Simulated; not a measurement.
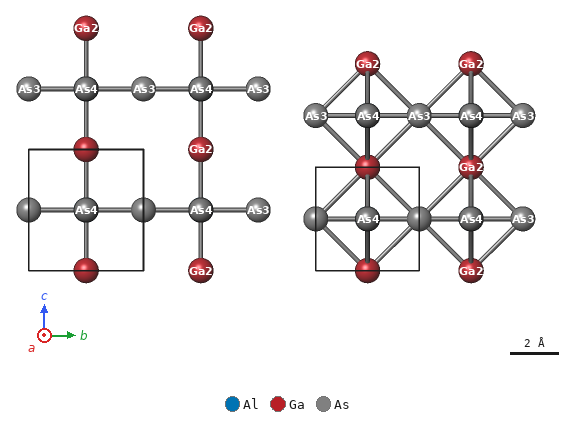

Two geometries of a crystal of AlGaAs$_{2}$ (a generated structure, set up in P4/mmm) (coarse preliminary run), drawn at one scale. One is the start of a relaxation, the other its converged end. A ball-and-stick model of the cell of the calculation, repeated 1 × 2 × 2 with one cell outlined, seen along the a axis.

Theory: DFT PBE, scalar-relativistic, plane waves, PAW. Settings: plane-wave cutoff 420 eV; k-point mesh 4 × 4 × 4; occupations gaussian; smearing width 0.1 eV; no spin polarisation; cell and atoms relaxed; force threshold 0.04 eV/Å; at most 70 steps.

Which geometry has the lower energy?

The left one is the relaxed one. No atom moves by more than 0.005 Å relative to the cell. The drawn cell changes as follows: a = b 4.376 → 4.849 Å (+10.8 %), c 4.369 → 5.120 Å (+17.2 %); the volume changes by +43.9 %. Among the contacts that change: As–Ga 3.092 → 3.526 Å, Al–Ga 2.185 → 2.560 Å, As–As 3.094 → 3.429 Å, Al–As 2.188 → 2.425 Å. The space group stays P4/mmm (No. 123). After 5 accepted moves (7 points after the start) the energy has fallen by 598 meV per atom. All forces vanish by symmetry, so only the cell relaxes. The pressure goes from 28.62 to 0.18 GPa. At 2 points the geometry stayed and the basis and grid were re-selected for the new cell (energy shift of 13.3 meV per atom at most each time). The run took 15 s on 1 thread of Intel(R) Xeon(R) Platinum 8559C (Emerald Rapids), with other jobs on the host, peak memory 0.47 GiB.
